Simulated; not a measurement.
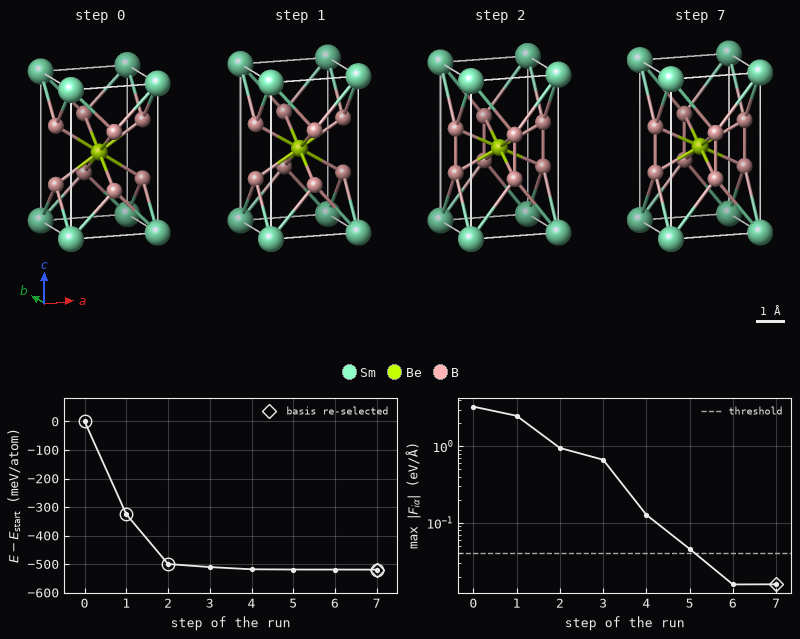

Frames of a relaxation of a crystal of SmBeB4 (a generated structure, set up in P4/mmm) (coarse preliminary run), marked on the history of the run. The picture is a ball-and-stick view of the cell of the calculation, seen slightly off an axis.

Level of theory: DFT PBE, scalar-relativistic, plane waves, PAW; 4f electrons in the core of a trivalent norm-conserving potential.

The input:
```yaml
crystal:
  lattice:
    - [3.35231072, 0.0, 0.0]
    - [0.0, 3.35231072, 0.0]
    - [0.0, 0.0, 5.57601645]
  atoms:
    - { symbol: Sm, position: [0.0, 0.0, 0.0] }
    - { symbol: Be, position: [0.5, 0.5, 0.5] }
    - { symbol: B, position: [0.5, 0.0, 0.69755012] }
    - { symbol: B, position: [0.0, 0.5, 0.30244988] }
    - { symbol: B, position: [0.5, 0.0, 0.30244988] }
    - { symbol: B, position: [0.0, 0.5, 0.69755012] }
basis:
  ecutwfc: 690
kpoints:
  mp_grid: { grid: [6, 6, 4] }
hamiltonian:
  xc: pbe
  pseudopotentials:
    kind: paw
    paw: { Sm: "pseudopotentials/pbe/nc/lanthanide_3plus/Sm.nc.paw" }
scf:
  occupations: { method: gaussian, width: 0.1 }
  lower_state_search: "off"
output:
  forces: true
  stress: true
  eigenvalues: true
relax:
  adjacent_minimum: "off"
  f_tol: 0.04
  max_steps: 70
  cell: { stress_tol: 0.4 }
```

Run as
```bash
dft run input.yaml --threads 1 --pin off --max-ram 2560MiB --backend cpu --events-out ev --progress --plain --runs-dir out
```

What happens along the run?

Answer. The largest moves relative to the cell, 0.32 Å, are those of B3, B4, B5 and B6. B3 goes along −c. Sm and Be stay in place. The drawn cell changes as follows: a = b 3.352 → 3.447 Å (+2.8 %), c 5.576 → 5.981 Å (+7.3 %); the volume changes by +13.4 %. Among the contacts that change: B3–B5 2.203 → 1.720 Å, Sm1–B3 2.378 → 2.740 Å, Sm1–Sm1 3.352 → 3.447 Å, Be2–B3 2.006 → 1.926 Å. Bond angles that change, for instance: Be2–B6–Be2 113.4° → 127.0°, Sm1–B6–Sm1 89.6° → 78.0°, Sm1–B6–Be2 112.9° → 110.3°. The space group stays P4/mmm (No. 123). After 6 accepted moves (7 points after the start) the energy has fallen by 519 meV per atom. The largest force component goes from 3.3 to 0.016 eV/Å. Pressure: 16.85 GPa at the start and 0.08 GPa at the end. The SCF was repeated once at an unchanged geometry on a basis and grid sized afresh for the cell, which shifted the energy by 0.2 meV per atom at most. Cost: 92 s on 1 thread of Intel(R) Xeon(R) Processor @ 2.50GHz (Skylake/Cascade Lake), with other jobs on the host, peak memory 0.4 GiB. Energy changes below include the shifts from bases selected anew. From step 0 to 1: B atoms move most (0.13 Å), volume +6.6 %, energy −325 meV per atom. From step 1 to 2: B atoms move most (0.21 Å), volume +1.0 %, energy −174 meV per atom. From step 2 to 7: B atoms move most (0.02 Å), volume +5.3 %, energy −19.6 meV per atom.

```csv
step,"E − E(0), meV/atom","largest force component, eV/Å","pressure, GPa","volume, Å³/atom",note
0,0.00,3.2991,16.85,10.444,
1,-325.35,2.5035,4.66,11.135,
2,-499.52,0.9528,7.53,11.244,
3,-510.25,0.6686,0.79,11.536,
4,-517.97,0.1277,0.90,11.666,
5,-518.85,0.0459,0.41,11.791,
6,-518.97,0.0158,0.04,11.845,
7,-519.16,0.0158,0.08,11.845,"same geometry, new basis"
```
